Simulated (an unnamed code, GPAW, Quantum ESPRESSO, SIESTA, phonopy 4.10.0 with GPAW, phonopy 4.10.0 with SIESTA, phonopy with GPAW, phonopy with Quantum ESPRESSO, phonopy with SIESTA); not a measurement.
# ScBe3 (Pm-3m): modes at Γ in several programs, part 2 of 2

Wanted: relaxed cell and Γ modes of ScBe3 (Pm-3m), from more than one program.

Quantum ESPRESSO 7.5; DFT LDA, scalar-relativistic, plane waves, JTH PAW pseudopotentials (first level; the others are named where they enter).

So far, highest optical zone-centre mode (no LO-TO term) (cm⁻¹): step 5 (from forces to phonons, Quantum ESPRESSO LDA (own cell)) 459.

The structure was built from a prototype and need not be the compound's stable phase.

**7. Force constants by phonopy, GPAW LDA**

Level of this step: DFT LDA, scalar-relativistic, plane waves, GPAW PAW setups (phonopy 4.10.0 with GPAW).

File phonons.py:

```python
import numpy as np
import phonopy

ph = phonopy.load('phonopy_disp.yaml', produce_fc=False, is_nac=False)
f = np.load('forces.npy')
ph.forces = f - f.mean(axis=1, keepdims=True)
ph.produce_force_constants()
ph.symmetrize_force_constants()
ph.run_qpoints([[0, 0, 0]])
print('THz', np.round(ph.qpoints.frequencies[0], 3))
ph.set_irreps([0, 0, 0], degeneracy_tolerance=0.05)
ph.show_irreps()
```

Started as:

```bash
$ python phonons.py
```

The program printed:

```text
THz [-0.895 -0.895 -0.895 -0.    -0.    -0.    12.812 12.812 12.812 13.749
 13.749 13.749]

-------------------------------
  Irreducible representations
-------------------------------
q-point: [0. 0. 0.]
Point group: m-3m
Point group at q-point: m-3m

Original rotation matrices:

     1         2         3         4         5         6
 --------  --------  --------  --------  --------  --------
  1  0  0  -1  0  0   0 -1  0   0  1  0  -1  0  0   1  0  0
  0  1  0   0 -1  0   1  0  0  -1  0  0   0 -1  0   0  1  0
  0  0  1   0  0 -1   0  0  1   0  0 -1   0  0  1   0  0 -1

     7         8         9        10        11        12
 --------  --------  --------  --------  --------  --------
  0  1  0   0 -1  0   1  0  0  -1  0  0   0 -1  0   0  1  0
 -1  0  0   1  0  0   0 -1  0   0  1  0  -1  0  0   1  0  0
  0  0  1   0  0 -1   0  0 -1   0  0  1   0  0 -1   0  0  1

    13        14        15        16        17        18
 --------  --------  --------  --------  --------  --------
 -1  0  0   1  0  0   0  1  0   0 -1  0   0  0  1   0  0 -1
  0  1  0   0 -1  0   1  0  0  -1  0  0   1  0  0  -1  0  0
  0  0 -1   0  0  1   0  0 -1   0  0  1   0  1  0   0 -1  0

    19        20        21        22        23        24
 --------  --------  --------  --------  --------  --------
  0  0  1   0  0 -1   0  0  1   0  0 -1   0  0  1   0  0 -1
  0 -1  0   0  1  0  -1  0  0   1  0  0   0  1  0   0 -1  0
  1  0  0  -1  0  0   0 -1  0   0  1  0  -1  0  0   1  0  0

    25        26        27        28        29        30
 --------  --------  --------  --------  --------  --------
  0  0 -1   0  0  1   0  0 -1   0  0  1   0  0 -1   0  0  1
  1  0  0  -1  0  0   0 -1  0   0  1  0  -1  0  0   1  0  0
  0 -1  0   0  1  0  -1  0  0   1  0  0   0  1  0   0 -1  0

    31        32        33        34        35        36
 --------  --------  --------  --------  --------  --------
  0  0 -1   0  0  1   0  1  0   0 -1  0   1  0  0  -1  0  0
[...]
37        38        39        40        41        42
 --------  --------  --------  --------  --------  --------
[...]
43        44        45        46        47        48
 --------  --------  --------  --------  --------  --------
[...]
Transformation matrix:

 1.000  0.000  0.000
 0.000  1.000  0.000
 0.000  0.000  1.000

Rotation matrices after transformation matrix:

     E         i        C4        S4       C4^2       sgh
 --------  --------  --------  --------  --------  --------
[...]
C4        S4       C4^2       sgh       C2        sgd
 --------  --------  --------  --------  --------  --------
[...]
C4^2       sgh       C2        sgd       C3        S6
 --------  --------  --------  --------  --------  --------
[...]
C2        sgd       C3        S6        C4        S4
 --------  --------  --------  --------  --------  --------
[...]
C3        S6        C2        sgd       C3        S6
 --------  --------  --------  --------  --------  --------
[...]
C4        S4        C3        S6        C4        S4
 --------  --------  --------  --------  --------  --------
[...]
0  1  0   0 -1  0   0  0  1   0  0 -1   0  0  1   0  0 -1
  1  0  0  -1  0  0   1  0  0  -1  0  0   0 -1  0   0  1  0

    C3        S6        C2        sgd       C3        S6
 --------  --------  --------  --------  --------  --------
  0 -1  0   0  1  0  -1  0  0   1  0  0   0 -1  0   0  1  0
  0  0  1   0  0 -1   0  0  1   0  0 -1   0  0 -1   0  0  1
 -1  0  0   1  0  0   0  1  0   0 -1  0   1  0  0  -1  0  0

    C2        sgd       C3        S6        C4        S4
 --------  --------  --------  --------  --------  --------
 -1  0  0   1  0  0   0  1  0   0 -1  0   1  0  0  -1  0  0
  0  0 -1   0  0  1   0  0 -1   0  0  1   0  0 -1   0  0  1
  0 -1  0   0  1  0  -1  0  0   1  0  0   0  1  0   0 -1  0

Character table:

  1 (  -0.895): T1u
    ( 3,   0.0) ( 3, 180.0) ( 1,   0.0) ( 1, 180.0) ( 1, 180.0) ( 1,   0.0)
    ( 1,   0.0) ( 1, 180.0) ( 1, 180.0) ( 1,   0.0) ( 1, 180.0) ( 1,   0.0)
    ( 1, 180.0) ( 1,   0.0) ( 1, 180.0) ( 1,   0.0) ( 0,   0.0) ( 0,   0.0)
    ( 1, 180.0) ( 1,   0.0) ( 0,   0.0) ( 0,   0.0) ( 1,   0.0) ( 1, 180.0)
    ( 0,   0.0) ( 0,   0.0) ( 1, 180.0) ( 1,   0.0) ( 0,   0.0) ( 0,   0.0)
    ( 1,   0.0) ( 1, 180.0) ( 0,   0.0) ( 0,   0.0) ( 1,   0.0) ( 1, 180.0)
    ( 0,   0.0) ( 0,   0.0) ( 1, 180.0) ( 1,   0.0) ( 0,   0.0) ( 0,   0.0)
    ( 1, 180.0) ( 1,   0.0) ( 0,   0.0) ( 0,   0.0) ( 1,   0.0) ( 1, 180.0)

  4 (  -0.000): T1u
    ( 3,   0.0) ( 3, 180.0) ( 1,   0.0) ( 1, 180.0) ( 1, 180.0) ( 1,   0.0)
    ( 1,   0.0) ( 1, 180.0) ( 1, 180.0) ( 1,   0.0) ( 1, 180.0) ( 1,   0.0)
    ( 1, 180.0) ( 1,   0.0) ( 1, 180.0) ( 1,   0.0) ( 0,   0.0) ( 0,   0.0)
    ( 1, 180.0) ( 1,   0.0) ( 0,   0.0) ( 0,   0.0) ( 1,   0.0) ( 1, 180.0)
    ( 0,   0.0) ( 0,   0.0) ( 1, 180.0) ( 1,   0.0) ( 0,   0.0) ( 0,   0.0)
    ( 1,   0.0) ( 1, 180.0) ( 0,   0.0) ( 0,   0.0) ( 1,   0.0) ( 1, 180.0)
    ( 0,   0.0) ( 0,   0.0) ( 1, 180.0) ( 1,   0.0) ( 0,   0.0) ( 0,   0.0)
    ( 1, 180.0) ( 1,   0.0) ( 0,   0.0) ( 0,   0.0) ( 1,   0.0) ( 1, 180.0)

  7 (  12.812): T2u
[...]
10 (  13.749): T1u
    ( 3,   0.0) ( 3, 180.0) ( 1,   0.0) ( 1, 180.0) ( 1, 180.0) ( 1,   0.0)
    ( 1,   0.0) ( 1, 180.0) ( 1, 180.0) ( 1,   0.0) ( 1, 180.0) ( 1,   0.0)
    ( 1, 180.0) ( 1,   0.0) ( 1, 180.0) ( 1,   0.0) ( 0,   0.0) ( 0,   0.0)
    ( 1, 180.0) ( 1,   0.0) ( 0,   0.0) ( 0,   0.0) ( 1,   0.0) ( 1, 180.0)
    ( 0,   0.0) ( 0,   0.0) ( 1, 180.0) ( 1,   0.0) ( 0,   0.0) ( 0,   0.0)
    ( 1,   0.0) ( 1, 180.0) ( 0,   0.0) ( 0,   0.0) ( 1,   0.0) ( 1, 180.0)
    ( 0,   0.0) ( 0,   0.0) ( 1, 180.0) ( 1,   0.0) ( 0,   0.0) ( 0,   0.0)
    ( 1, 180.0) ( 1,   0.0) ( 0,   0.0) ( 0,   0.0) ( 1,   0.0) ( 1, 180.0)
```

Numbers from this step:

- highest optical zone-centre mode (no LO-TO term): 458.6 cm⁻¹
- lowest optical zone-centre mode: -29.84 cm⁻¹

No LO-TO term; unit eigenvectors of the mass-weighted matrix. Modes at Γ, with each element's share of the kinetic energy (negative means imaginary):

| mode | frequency (cm⁻¹) | symmetry | Sc % | Be % |
| --- | --- | --- | --- | --- |
| 1 | -29.8 | T1u | 4 | 96 |
| 2 | -29.8 | T1u | 4 | 96 |
| 3 | -29.8 | T1u | 4 | 96 |
| 4 | 0.0 | T1u | 62 | 38 |
| 5 | 0.0 | T1u | 62 | 38 |
| 6 | 0.0 | T1u | 62 | 38 |
| 7 | 427.4 | T2u | 0 | 100 |
| 8 | 427.4 | T2u | 0 | 100 |
| 9 | 427.4 | T2u | 0 | 100 |
| 10 | 458.6 | T1u | 33 | 67 |
| 11 | 458.6 | T1u | 33 | 67 |
| 12 | 458.6 | T1u | 33 | 67 |

The highest optical mode goes from 459.3 cm⁻¹ in the first level to 458.6 cm⁻¹ in the same cell.

**8. Side by side: Quantum ESPRESSO LDA JTH PAW 50 (own cell) and GPAW LDA 650**

Both runs label their modes, so like is set beside like.

Worked out from the results:

| Item | Value |
| --- | --- |
| root-mean-square difference | 6.74 cm⁻¹ |
| largest difference | 11.6 cm⁻¹ |

Optical modes, paired by symmetry label. Frequencies side by side, by row:

| q (reciprocal lattice) | mode | Quantum ESPRESSO LDA JTH PAW 50 (own cell) (cm⁻¹) | GPAW LDA 650 (cm⁻¹) |
| --- | --- | --- | --- |
| 0 0 0 | 1 | -41.44 | -29.84 |
| 0 0 0 | 2 | -41.44 | -29.84 |
| 0 0 0 | 3 | -41.44 | -29.84 |
| 0 0 0 | 7 | 428.6 | 427.4 |
| 0 0 0 | 8 | 428.6 | 427.4 |
| 0 0 0 | 9 | 428.6 | 427.4 |
| 0 0 0 | 10 | 459.3 | 458.6 |
| 0 0 0 | 11 | 459.3 | 458.6 |
| 0 0 0 | 12 | 459.3 | 458.6 |

The largest difference on the solved modes is 11.6 cm⁻¹, 2.5 % of the first level's highest frequency, on a mode that goes from 41i to 30i cm⁻¹.

**9. Displaced cells, SIESTA LDA DZP**

Strictly confined atomic orbitals (DZP) keep the basis small; forces then carry an error of the basis and a ripple from the real-space grid.

This step: DFT LDA, numerical atomic orbitals (DZP), PseudoDojo norm-conserving pseudopotentials converted to PSML (SIESTA 5.4.2).

File forces.py:

```python
import os
import numpy as np
from ase.io import read, write
from ase.units import Rydberg
from ase.calculators.siesta import Siesta
from ase.calculators.siesta.parameters import Species
from glob import glob

def calculator(label):
    return Siesta(label='siesta', directory=label, command='mpirun -n 4 siesta < PREFIX.fdf > PREFIX.out', xc='PW92', basis_set='DZP',
                  energy_shift=0.02 * Rydberg, mesh_cutoff=800 * Rydberg, spin='non-polarized', pseudo_path=os.path.abspath('pseudo'), symlink_pseudos=True,
                  species=[Species(symbol=e, basis_set='DZP', pseudopotential=e + '.psml') for e in ['Sc', 'Be']],
                  fdf_arguments={'kgrid.MonkhorstPack': ['12 0 0 0.0', '0 12 0 0.0', '0 0 12 0.0'], 'SCF.DM.Tolerance': 1e-6, 'MaxSCFIterations': 200, 'SCF.MustConverge': True,
                                 'ElectronicTemperature': '0.1 eV', 'SCF.Mixer.Weight': 0.2, 'SCF.Mixer.History': 8, 'Diag.ParallelOverK': True, 'PAO.Polarization.NonPerturbative': True,
                                 'Grid.CellSampling': ['0.5 0.5 0.0', '0.5 0.0 0.5', '0.0 0.5 0.5']})

forces = []
for name in sorted(glob('POSCAR-*')):
    atoms = read(name, format='vasp')
    atoms.calc = calculator(name.replace('POSCAR', 'disp'))
    forces.append(atoms.get_forces())
    print(name, 'energy', round(atoms.get_potential_energy(), 6), 'eV  largest force', round(float(abs(forces[-1]).max()), 5), 'eV/A', flush=True)
np.save('forces.npy', np.array(forces))
```

File POSCAR:

```
Sc Be
 1.0000000000000000
     3.6455669000000017    0.0000000000000000    0.0000000000000000
     0.0000000000000000    3.6455669000000017    0.0000000000000000
     0.0000000000000000    0.0000000000000000    3.6455669000000017
 Sc  Be 
   1   3
Direct
  0.0000000000000000  0.0000000000000000  0.0000000000000000
  0.0000000000000000  0.5000000000000000  0.5000000000000000
  0.5000000000000000  0.0000000000000000  0.5000000000000000
  0.5000000000000000  0.5000000000000000  0.0000000000000000
```

File displace.py:

```python
import phonopy
from phonopy.interface.calculator import read_crystal_structure, write_supercells_with_displacements

cell, info = read_crystal_structure('POSCAR', interface_mode='vasp')
ph = phonopy.Phonopy(cell, supercell_matrix=[1, 1, 1], primitive_matrix='P')
ph.generate_displacements(distance=0.02)
write_supercells_with_displacements('vasp', ph.supercell, ph.supercells_with_displacements)
ph.save('phonopy_disp.yaml')
print(len(ph.supercells_with_displacements), 'displaced supercells of', len(ph.supercell), 'atoms')
```

Started as:

```bash
$ python displace.py
$ python forces.py
```

The program printed:

```text
POSCAR-001 energy -2439.85027 eV  largest force 0.20673 eV/A
POSCAR-002 energy -2439.851889 eV  largest force 0.06881 eV/A
```

Numbers from this step:

```yaml
net_force_left_over_by_displaced_cell: 4.40e-4, 8.00e-5 eV/Å
```

The largest force components lie between 0.069 and 0.21 eV/Å.

**10. Force constants by phonopy, SIESTA LDA DZP**

phonons.py is that of step 7.

Started as:

```bash
$ python phonons.py
```

The program printed:

```text
THz [-6.553 -6.553 -6.553 -0.    -0.     0.    12.685 12.685 12.685 13.079
 13.079 13.079]

-------------------------------
  Irreducible representations
-------------------------------
q-point: [0. 0. 0.]
Point group: m-3m
Point group at q-point: m-3m

Original rotation matrices:

     1         2         3         4         5         6
 --------  --------  --------  --------  --------  --------
  1  0  0  -1  0  0   0 -1  0   0  1  0  -1  0  0   1  0  0
  0  1  0   0 -1  0   1  0  0  -1  0  0   0 -1  0   0  1  0
  0  0  1   0  0 -1   0  0  1   0  0 -1   0  0  1   0  0 -1

     7         8         9        10        11        12
 --------  --------  --------  --------  --------  --------
[...]
13        14        15        16        17        18
 --------  --------  --------  --------  --------  --------
[...]
37        38        39        40        41        42
[...]
43        44        45        46        47        48
[...]
Transformation matrix:

 1.000  0.000  0.000
 0.000  1.000  0.000
 0.000  0.000  1.000
[...]
C4^2       sgh       C2        sgd       C3        S6
[...]
C2        sgd       C3        S6        C4        S4
[...]
C3        S6        C2        sgd       C3        S6
[...]
C4        S4        C3        S6        C4        S4
[...]
C3        S6        C2        sgd       C3        S6
 --------  --------  --------  --------  --------  --------
[...]
C2        sgd       C3        S6        C4        S4
 --------  --------  --------  --------  --------  --------
[...]
0  0 -1   0  0  1   0  0 -1   0  0  1   0  0 -1   0  0  1
  0 -1  0   0  1  0  -1  0  0   1  0  0   0  1  0   0 -1  0

Character table:

  1 (  -6.553): T1u
    ( 3,   0.0) ( 3, 180.0) ( 1,   0.0) ( 1, 180.0) ( 1, 180.0) ( 1,   0.0)
    ( 1,   0.0) ( 1, 180.0) ( 1, 180.0) ( 1,   0.0) ( 1, 180.0) ( 1,   0.0)
    ( 1, 180.0) ( 1,   0.0) ( 1, 180.0) ( 1,   0.0) ( 0,   0.0) ( 0,   0.0)
[...]
4 (  -0.000): T1u
[...]
7 (  12.685): T2u
[...]
10 (  13.079): T1u
[...]
( 0,   0.0) ( 0,   0.0) ( 1, 180.0) ( 1,   0.0) ( 0,   0.0) ( 0,   0.0)
    ( 1, 180.0) ( 1,   0.0) ( 0,   0.0) ( 0,   0.0) ( 1,   0.0) ( 1, 180.0)
```

Worked out from the results:

```yaml
highest_optical_zone_centre_mode_no_lo_to_term: 436.3 cm⁻¹
lowest_optical_zone_centre_mode: -218.6 cm⁻¹
```

No LO-TO term; unit eigenvectors of the mass-weighted matrix. The modes at Γ (shares of kinetic energy by element, %) (negative means imaginary):

| mode | frequency (cm⁻¹) | symmetry | Sc % | Be % |
| --- | --- | --- | --- | --- |
| 1 | -218.6 | T1u | 4 | 96 |
| 2 | -218.6 | T1u | 4 | 96 |
| 3 | -218.6 | T1u | 4 | 96 |
| 4 | 0.0 | T1u | 62 | 38 |
| 5 | 0.0 | T1u | 62 | 38 |
| 6 | 0.0 | T1u | 62 | 38 |
| 7 | 423.1 | T2u | 0 | 100 |
| 8 | 423.1 | T2u | 0 | 100 |
| 9 | 423.1 | T2u | 0 | 100 |
| 10 | 436.3 | T1u | 34 | 66 |
| 11 | 436.3 | T1u | 34 | 66 |
| 12 | 436.3 | T1u | 34 | 66 |

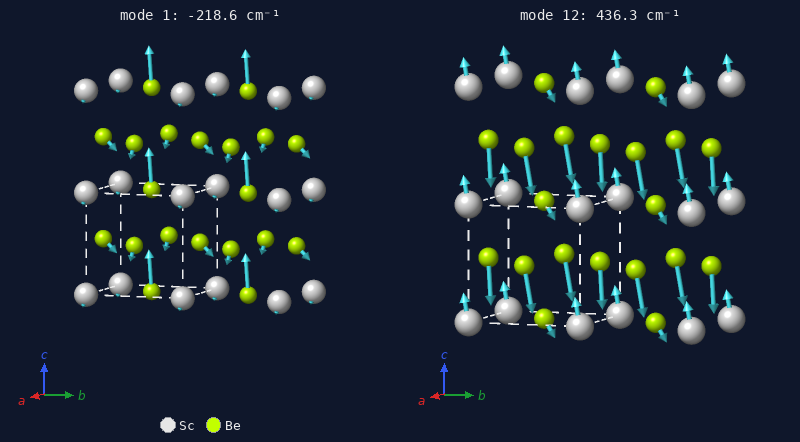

Displacement patterns of modes 1 and 12 at Γ; arrows are exaggerated. 1×2×2 cells are drawn. Some periodic images of atoms are drawn too.

The highest optical mode goes from 459 cm⁻¹ in the first level to 436 cm⁻¹ in the same cell.

**11. Side by side: Quantum ESPRESSO LDA JTH PAW 50 (own cell) and SIESTA LDA DZP**

Worked out from the results:

| Quantity | Value |
| --- | --- |
| root-mean-square difference | 103.2 cm⁻¹ |
| largest difference | 177.1 cm⁻¹ |

Optical modes, paired by symmetry label. Frequencies side by side, by row:

| q (reciprocal lattice) | mode | Quantum ESPRESSO LDA JTH PAW 50 (own cell) (cm⁻¹) | SIESTA LDA DZP (cm⁻¹) |
| --- | --- | --- | --- |
| 0 0 0 | 1 | -41.44 | -218.6 |
| 0 0 0 | 2 | -41.44 | -218.6 |
| 0 0 0 | 3 | -41.44 | -218.6 |
| 0 0 0 | 7 | 428.6 | 423.1 |
| 0 0 0 | 8 | 428.6 | 423.1 |
| 0 0 0 | 9 | 428.6 | 423.1 |
| 0 0 0 | 10 | 459.3 | 436.3 |
| 0 0 0 | 11 | 459.3 | 436.3 |
| 0 0 0 | 12 | 459.3 | 436.3 |

The largest difference on the solved modes is 177.1 cm⁻¹, 39 % of the first level's highest frequency, on a mode that goes from 41i to 219i cm⁻¹.

**12. Displaced cells, GPAW LDA dzp**

Atomic orbitals (dzp) on a grid make a smaller and less complete basis than plane waves.

This step: DFT LDA, scalar-relativistic, numerical atomic orbitals (dzp), GPAW PAW setups (GPAW 26.7.0).

File forces.py:

```python
import os
import numpy as np
from ase.io import read, write
from gpaw import GPAW, FermiDirac
from glob import glob
from ase.parallel import parprint, world

def calculator(label):
    return GPAW(mode='lcao', basis='dzp', h=0.14, xc='LDA', kpts={'size': (12, 12, 12), 'gamma': True},
                occupations=FermiDirac(0.1), convergence={'density': 1e-7}, maxiter=200, txt=label + '.txt')

forces = []
for name in sorted(glob('POSCAR-*')):
    atoms = read(name, format='vasp')
    atoms.calc = calculator(name.replace('POSCAR', 'disp'))
    forces.append(atoms.get_forces())
    parprint(name, 'energy', round(atoms.get_potential_energy(), 6), 'eV  largest force', round(float(abs(forces[-1]).max()), 5), 'eV/A', flush=True)
if world.rank == 0:
    np.save('forces.npy', np.array(forces))
```

POSCAR is that of step 9.

displace.py is that of step 9.

Started as:

```bash
$ python displace.py
$ mpirun -n 4 gpaw python forces.py
```

The program printed:

```text
POSCAR-001 energy -15.285371 eV  largest force 0.24952 eV/A
```

The run was cut off at its time limit.

The time allotted to this level ran out, so this level gives no phonons.

**13. The ladder**

Results are set side by side.

Optical modes at the zone centre, no LO-TO term. Levels:

| level | volume (Å³/atom) | highest (cm⁻¹) | median (cm⁻¹) | lowest optical (cm⁻¹) | imaginary modes |
| --- | --- | --- | --- | --- | --- |
| Quantum ESPRESSO LDA JTH PAW 50 (own cell) | 12.11 | 459.3 | 428.6 | -41.4 | 3 |
| GPAW LDA 650 | 12.11 | 458.6 | 427.4 | -29.8 | 3 |
| SIESTA LDA DZP | 12.11 | 436.3 | 423.1 | -218.6 | 3 |

The highest mode spans 436.3 to 459.3 cm⁻¹ over the rows.

**14. Summary of results**

```yaml
space_group_after_relaxation: Pm-3m
highest_and_lowest_optical_mode_quantum_espresso_lda_jth_paw_50_own_cell: 459 and -41 cm⁻¹
highest_and_lowest_optical_mode_gpaw_lda_650: 459 and -30 cm⁻¹
highest_and_lowest_optical_mode_siesta_lda_dzp: 436 and -219 cm⁻¹
highest_optical_zone_centre_mode_no_lo_to_term_first_level: 459.3 cm⁻¹
```

With Quantum ESPRESSO LDA the optical modes of ScBe3 at the zone centre run from 41i to 459 cm⁻¹, so the structure is a saddle point at this level. In the first level's cell, GPAW LDA 650 misses Quantum ESPRESSO LDA JTH PAW 50 by 1.5 %, and SIESTA LDA DZP, the farthest, misses it by 22 % of its highest frequency (root mean square). GPAW LDA 650 and SIESTA LDA DZP stand 24 % apart by the same measure. Imaginary modes count as negative numbers here; near zero a small change of the force constants moves a frequency far, so these shares overstate differences in soft modes and another measure could rank the levels otherwise. No phonons were obtained from GPAW LDA dzp. Every level has imaginary modes at the zone centre, so this structure is a saddle point. These are harmonic frequencies at zero temperature: anharmonic shifts and linewidths and thermal expansion are left out. In a metal the frequencies hang on the k mesh and the smearing, most of all near Kohn anomalies. The runs are without spin polarisation, although the cell has an odd electron count or an open d or f shell, so a magnetic state was not tested. The unnamed code's run uses PAW files made for PBE under another functional. The structure is a hypothetical one, built on a prototype. The electrons are smeared by 0.1 eV in the forces, which acts like an electron temperature; in a metal or semimetal, modes can move by several per cent with it and with the k mesh.

[Host names and launcher messages were left out of these logs when they were recorded.]

[Logs are printed without paths, hosts, clocks, repeated set-up lines and the standing remarks that a program may print on its own settings, such as how far it seeks lower states.]

[Hosts, paths, dates, database ids (printed as entryN), source tags and the programs' standing remarks are cut or masked in the printed files.]
